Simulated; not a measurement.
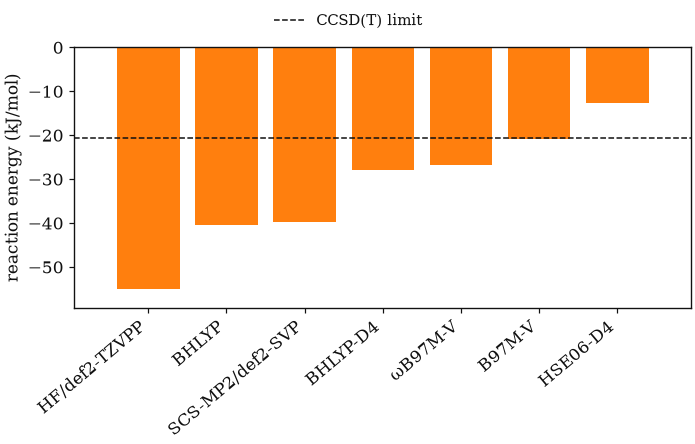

Electronic reaction energy of CH₇FSSi₂ (FC[SiH]([SiH3])S) + H₂ ([H][H]) → CH₅FSSi (FC[SiH2]S) + SiH₄ ([SiH4]) (SMILES in brackets) at several levels (functionals in def2-TZVPP unless a basis is named), isolated molecules at PBE0-D4 triple-zeta geometries, minima by their frequencies, no zero-point or thermal terms. The line is frozen-core CCSD(T) at the basis limit (MP2 extrapolated from triple and quadruple zeta, plus CCSD(T) less MP2 in a smaller set). No dispersion term is added to BHLYP. The distance of SCS-MP2/def2-SVP to the limit includes basis error. The limit lies 4.1 kJ/mol from CCSD(T)/def2-TZVPP, so the line itself is uncertain by a part of that.

What range do the values span, the line included?

From −54.9 kJ/mol (HF/def2-TZVPP) to −12.8 kJ/mol (HSE06-D4).

Give the values.

| level | kJ/mol | less CCSD(T) limit |
| --- | --- | --- |
| HF/def2-TZVPP | −54.9 | −34.2 |
| BHLYP | −40.5 | −19.8 |
| SCS-MP2/def2-SVP | −39.8 | −19.0 |
| BHLYP-D4 | −28.0 | −7.3 |
| ωB97M-V | −26.7 | −6.0 |
| B97M-V | −21.0 | −0.2 |
| HSE06-D4 | −12.8 | 8.0 |
| CCSD(T) limit | −20.7 | 0.0 |

Note: one conformer of each flexible molecule.
